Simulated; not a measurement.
# ZnO: the best doping with holes

ZnO in the hexagonal space group P6₃mc, a = 3.235 Å and c = 5.211 Å, at 300 K. Bands from the unnamed code (r²SCAN, 18 × 18 × 8 k-points) were interpolated to a fine mesh. Transport follows from them with one relaxation time τ for all states and with bands that stay as they are when carriers are added. The cell was relaxed with the same functional.

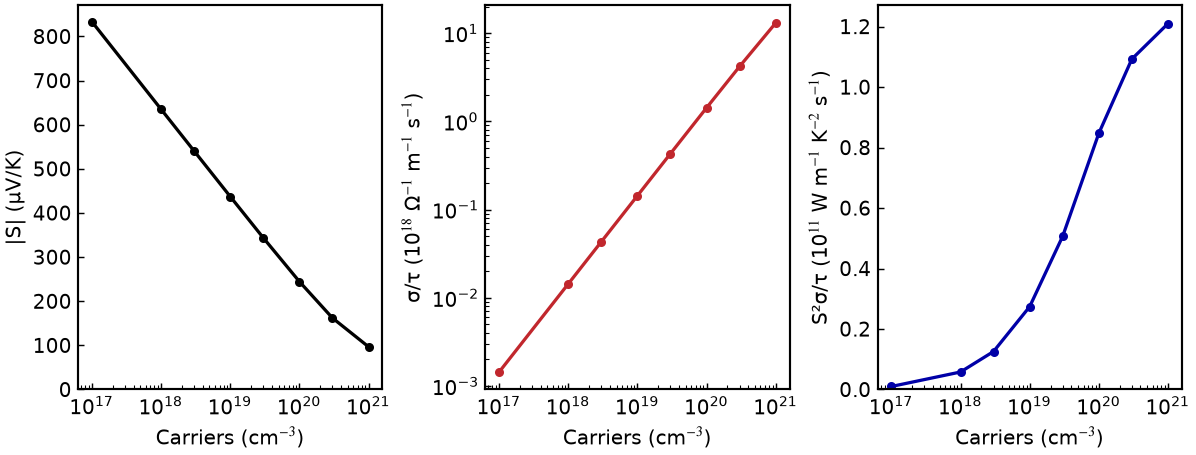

|S| falls with doping while the conductivity rises, so their combination S²σ has a best doping. Here S²σ/τ still rises at 10²¹ cm⁻³, the heaviest doping shown, where |S| is 97 µV/K. To turn this into a power factor one needs τ, which these bands don't give: with τ = 10 fs it would be 12 µW cm⁻¹ K⁻². Whether the crystal can be doped that far is another question. Holes in wide-gap oxides tend to be trapped, so they may not conduct in bands at all.

Values given without a source come from calculations.

Wall times in the study that this comes from, which may hold more runs than are used here (unnamed code, r2SCAN, ZnO, 4 atoms, cutoff 600 eV), all on 4 threads of Intel Xeon at 2.50GHz (Skylake/Cascade Lake), shared host:

| run | k-mesh | dense mesh | runs | wall time |
| --- | --- | --- | --- | --- |
| SCF | 6×6×4 | – | 1 | 5.3 s |
| cell relaxation | 9×9×4 | – | 2 | 21 to 39 s each |
| SCF, dense-mesh levels and bands, from a saved state | 9×9×4 | 18×18×8 | 1 | 23 s |
| SCF and states at listed k-points, from a saved state | 9×9×4 | – | 1 | 14 s |

Each time is that of one step. Some steps read the files of earlier runs, which need not all be listed here.
